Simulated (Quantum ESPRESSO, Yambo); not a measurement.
BP (honeycomb monolayer), treated twice.

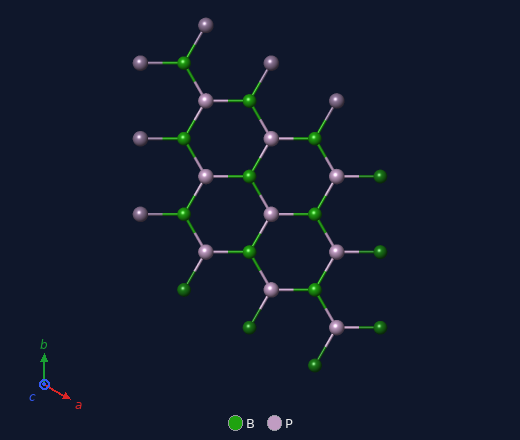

The structure (boron green, phosphorus pink). 3×3×1 cells are drawn. Some periodic images of atoms are drawn too.

The cell holds 2 atoms: 1 B and 1 P. Cell: a = 3.213 Å, b = 3.213 Å, c = 14.000 Å, α = 90.0°, β = 90.0°, γ = 120.0°. Vacuum lies along c.

```
B P
1.0
     3.21299    0.00000    0.00000
    -1.60649    2.78253    0.00000
     0.00000    0.00000   14.00000
B P
1 1
Direct
  0.33333 0.66667 0.50000
  0.66667 0.33333 0.50000
```

The structure was relaxed with PBE. The runs that relaxed it are not among those shown.

The first (Yambo, G0W0 on PBE, norm-conserving files, 12×12×1 mesh, 81 bands, screening to 129.3 eV, Godby-Needs plasmon pole) moved the gap on the mesh from 0.90 eV to 1.93 eV.

What gap does the second give (Yambo, one-shot Hartree-Fock on PBE, norm-conserving files, 12×12×1 mesh, 81 bands, static)?

4.83 eV, that is +2.90 eV from the first. Without screening, exchange opens the gap far too much.

Wall times in the study that this comes from, which may hold more runs than are used here (BP, 2 atoms, k-mesh 12×12×1, cutoff 68 Ry), all on 4 MPI ranks of Arm Neoverse V1, shared host:

| program | run | level | bands | screening cutoff | frequencies | wall time |
| --- | --- | --- | --- | --- | --- | --- |
| Quantum ESPRESSO's pw.x | SCF | PBE | – | – | – | 6.4 s |
| Quantum ESPRESSO's pw.x | states at fixed density | PBE | 170 | – | – | 57 s |

Each time is that of one step. Some steps read the files of earlier runs, which need not all be listed here.

[Paths, hosts, dates, memory and timing lines, banners, echoed tables and standing remarks are left out of the program output.]

[Logs are printed without paths, hosts, clocks, repeated set-up lines and the standing remarks that a program may print on its own settings, such as how far it seeks lower states.]

[Runs of the session that timed out or met a known fault of the program may be left out.]

[Hosts, paths, dates, database ids (printed as entryN), source tags and the programs' standing remarks are cut or masked in the printed files.]

[This study's Quantum ESPRESSO runs used version 7.5.]
